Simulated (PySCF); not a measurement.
# Run report: CH$_{3}$FNSi (charge −1), geometry relaxation

The run: geometry relaxation of CH$_{3}$FNSi, charge −1. Method and program: PBE0-D3(BJ)/def2-TZVPD geometry optimisation, gas phase (PySCF 2.14.0).

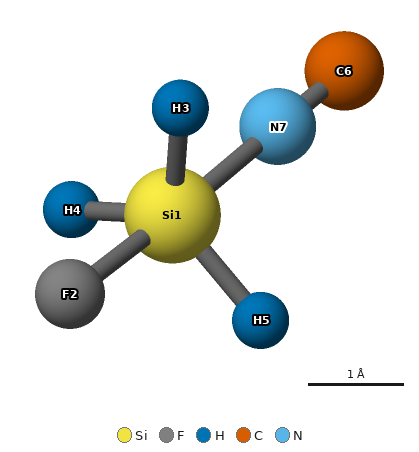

Fig. 1: The structure as given in the input (ball-and-stick view, seen at a tilt; atoms are numbered from 1 in the order of the input). Bond lengths as drawn: C–N 1.16 Å, F–Si 1.74 Å, H–Si 1.45 to 1.51 Å and N–Si 1.84 Å.

Key numbers:

| quantity | value |
| --- | --- |
| outcome | converged |
| total energy | −483.844338 hartree |
| point group | C3v |
| hardware | 1 CPU thread, shared host |
| wall time | 49 s |
| peak memory | 0.71 GiB |

Input:
```
{"job": {"xc": "PBE0", "basis": "def2-TZVPD", "d3": "d3bj", "grid": 2, "kind": "geom", "shake": 0.01}, "charge": -1, "multiplicity": 1, "parts": [{"atoms": "0-4", "charge": 0, "multiplicity": 1}, {"atoms": "5-6", "charge": -1, "multiplicity": 1}]}
Si     0.394844     0.174432    -0.076519
F     -0.947268    -0.922857     0.092458
H     -0.348404     1.160472     0.786735
H      0.185067     0.230727    -1.546330
H      1.295543    -0.801245     0.496617
C      2.648609     2.143511    -0.391273
N      1.775206     1.383210    -0.269635
```

The first line tells a small driver script what to run in PySCF; the rest is the geometry in Å.

Command:
```bash
OMP_NUM_THREADS=1 python <driver script> task.json out
```

What the program printed:
```
step   0  E = -483.84034764  max force = 0.038745
step   1  E = -483.84384351  max force = 0.004231
step   2  E = -483.84404391  max force = 0.003022
step   3  E = -483.84419722  max force = 0.001917
step   4  E = -483.84427640  max force = 0.001623
step   5  E = -483.84430361  max force = 0.001170
step   6  E = -483.84432091  max force = 0.000843
step   7  E = -483.84433295  max force = 0.000837
step   8  E = -483.84433572  max force = 0.000620
step   9  E = -483.84433752  max force = 0.000207
optimisation converged
```

Trajectory as extended XYZ (Å, eV, eV/Å), 10 frames, from step=0 to step=9:
```
7
Properties=species:S:1:pos:R:3:forces:R:3 step=0 energy=-13165.96647
Si    0.3948    0.1744   -0.0765   -1.9923  -0.1194  -0.0708
F    -0.9473   -0.9229    0.0925    0.1743  -0.0135  -0.0268
H    -0.3484    1.1605    0.7867    0.2252   0.0156  -0.0130
H     0.1851    0.2307   -1.5463    0.0267  -0.0317  -0.2326
H     1.2955   -0.8013    0.4966    0.6616  -0.5352   0.3646
C     2.6486    2.1435   -0.3913    0.1172   0.1096  -0.0225
N     1.7752    1.3832   -0.2696    0.7873   0.5746   0.0010
7
Properties=species:S:1:pos:R:3:forces:R:3 step=1 energy=-13166.06160
Si    0.4231    0.1462   -0.0394   -0.0587  -0.2176   0.0570
F    -0.8409   -0.9759    0.1795   -0.1423  -0.0867   0.0078
H    -0.2347    1.1581    0.8336   -0.0122   0.0957   0.0237
H     0.2179    0.1805   -1.5196    0.0328   0.0543   0.0105
H     1.4274   -0.7864    0.5505    0.0553  -0.0128   0.0137
C     2.7375    2.1364   -0.5948    0.0549   0.0485   0.0824
N     1.8807    1.4063   -0.2928    0.0702   0.1186  -0.1951
7
Properties=species:S:1:pos:R:3:forces:R:3 step=2 energy=-13166.06705
Si    0.4203    0.1343   -0.0372   -0.1148  -0.0751   0.0675
F    -0.8504   -0.9876    0.1853    0.0179   0.0118  -0.0076
H    -0.2330    1.1673    0.8234    0.0060  -0.0271   0.0072
H     0.2186    0.1922   -1.5163   -0.0042  -0.0322   0.0137
H     1.4392   -0.7880    0.5507   -0.0342  -0.0075  -0.0054
C     2.7368    2.1416   -0.5884    0.0155   0.0167   0.0800
N     1.8796    1.4056   -0.3004    0.1137   0.1135  -0.1554
7
Properties=species:S:1:pos:R:3:forces:R:3 step=3 energy=-13166.07122
Si    0.4177    0.1300   -0.0384   -0.0986  -0.0437   0.0794
F    -0.8548   -0.9929    0.1887    0.0515   0.0580  -0.0047
H    -0.2286    1.1673    0.8257    0.0238  -0.0601  -0.0273
H     0.2151    0.1798   -1.5162   -0.0008  -0.0144   0.0008
H     1.4352   -0.7946    0.5491   -0.0153   0.0401  -0.0185
C     2.7429    2.1595   -0.5773   -0.0169  -0.0078   0.0654
N     1.8835    1.4162   -0.3145    0.0563   0.0279  -0.0952
7
Properties=species:S:1:pos:R:3:forces:R:3 step=4 energy=-13166.07338
Si    0.4141    0.1240   -0.0405   -0.0587   0.0075   0.0269
F    -0.8622   -0.9914    0.1955    0.0835   0.0245  -0.0002
H    -0.2276    1.1572    0.8256    0.0300   0.0055  -0.0102
H     0.2093    0.1648   -1.5171    0.0062  -0.0026  -0.0117
H     1.4434   -0.7862    0.5428   -0.0232  -0.0045  -0.0060
C     2.7480    2.1740   -0.5592   -0.0116  -0.0043   0.0364
N     1.8860    1.4228   -0.3301   -0.0262  -0.0260  -0.0353
7
Properties=species:S:1:pos:R:3:forces:R:3 step=5 energy=-13166.07412
Si    0.4105    0.1219   -0.0425    0.0232   0.0072  -0.0143
F    -0.8561   -0.9983    0.2016    0.0271   0.0369   0.0000
H    -0.2169    1.1612    0.8224   -0.0298   0.0062   0.0081
H     0.2077    0.1581   -1.5196   -0.0135   0.0004  -0.0051
H     1.4390   -0.7872    0.5391    0.0270  -0.0003   0.0031
C     2.7447    2.1832   -0.5452    0.0021   0.0098   0.0171
N     1.8821    1.4265   -0.3387   -0.0361  -0.0602  -0.0089
7
Properties=species:S:1:pos:R:3:forces:R:3 step=6 energy=-13166.07459
Si    0.4115    0.1215   -0.0435    0.0313   0.0319  -0.0120
F    -0.8520   -0.9982    0.2038    0.0023   0.0023   0.0047
H    -0.2202    1.1607    0.8201   -0.0133   0.0040   0.0036
H     0.2040    0.1572   -1.5205   -0.0041   0.0006  -0.0018
H     1.4438   -0.7849    0.5371    0.0138  -0.0037   0.0017
C     2.7432    2.1838   -0.5400    0.0025   0.0083   0.0139
N     1.8807    1.4252   -0.3399   -0.0325  -0.0434  -0.0100
7
Properties=species:S:1:pos:R:3:forces:R:3 step=7 energy=-13166.07492
Si    0.4132    0.1212   -0.0458    0.0426   0.0431  -0.0006
F    -0.8439   -1.0011    0.2088   -0.0258  -0.0283   0.0024
H    -0.2243    1.1598    0.8162    0.0026  -0.0001  -0.0026
H     0.1998    0.1555   -1.5226   -0.0013  -0.0037   0.0027
H     1.4513   -0.7815    0.5329   -0.0016  -0.0031  -0.0018
C     2.7383    2.1872   -0.5294   -0.0001   0.0034   0.0067
N     1.8766    1.4243   -0.3431   -0.0162  -0.0113  -0.0067
7
Properties=species:S:1:pos:R:3:forces:R:3 step=8 energy=-13166.07499
Si    0.4146    0.1211   -0.0466    0.0319   0.0287  -0.0028
F    -0.8400   -1.0045    0.2093   -0.0215  -0.0227   0.0079
H    -0.2248    1.1596    0.8144    0.0009  -0.0059  -0.0007
H     0.1972    0.1528   -1.5229    0.0054   0.0017   0.0003
H     1.4553   -0.7799    0.5307   -0.0074  -0.0025  -0.0006
C     2.7347    2.1910   -0.5237   -0.0015   0.0014   0.0032
N     1.8740    1.4252   -0.3442   -0.0078  -0.0007  -0.0072
7
Properties=species:S:1:pos:R:3:forces:R:3 step=9 energy=-13166.07504
Si    0.4170    0.1209   -0.0483    0.0061  -0.0028   0.0068
F    -0.8340   -1.0103    0.2119   -0.0066  -0.0065  -0.0053
H    -0.2274    1.1557    0.8133    0.0047  -0.0003  -0.0014
H     0.1980    0.1512   -1.5244   -0.0014  -0.0034   0.0010
H     1.4597   -0.7788    0.5280   -0.0030   0.0027  -0.0021
C     2.7280    2.1986   -0.5169   -0.0026  -0.0004  -0.0026
N     1.8697    1.4281   -0.3466    0.0029   0.0106   0.0035
```

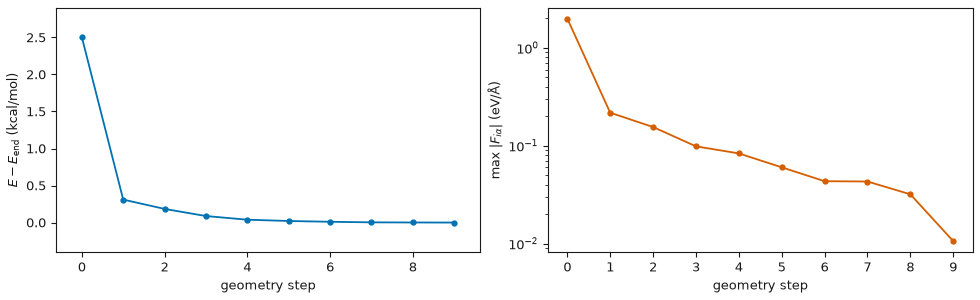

Fig. 2: Progress of the relaxation, step by step (steps are counted from 0).

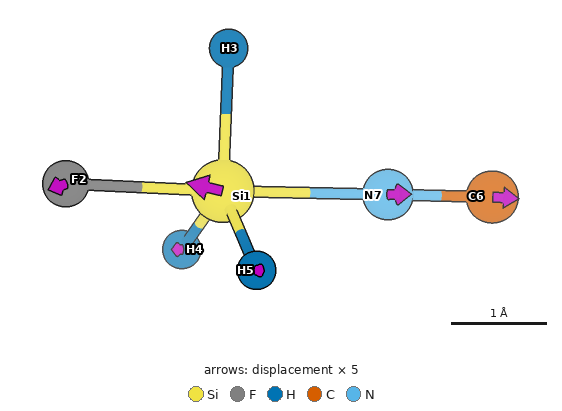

Fig. 3: The starting structure with the displacements as pink arrows, magnified 5 times (ball-and-stick view, seen at a tilt). The two geometries are laid on each other by the best rigid fit. Si1 moves most after the best rigid fit: 0.082 Å. By element the largest moves are Si 0.082 Å, C 0.059 Å, N 0.055 Å, F 0.045 Å, H 0.027 Å. Among the contacts that change: Si1–N7 1.845 → 1.977 Å, Si1–H5 1.446 → 1.493 Å, Si1–F2 1.742 → 1.707 Å, Si1–H3 1.507 → 1.493 Å. Among the angles that change: F2–Si1–H3 88.7° → 93.2°, H5–Si1–N7 91.0° → 86.8°, H3–Si1–N7 90.0° → 86.9°. The energy falls by 2.50 kcal/mol in 9 geometry steps. The largest force component goes from 2 to 0.011 eV/Å. (Atoms are counted from 1 in the order of the input.)

Hardware: one thread of AMD EPYC 9R45. The machine was shared with other jobs.
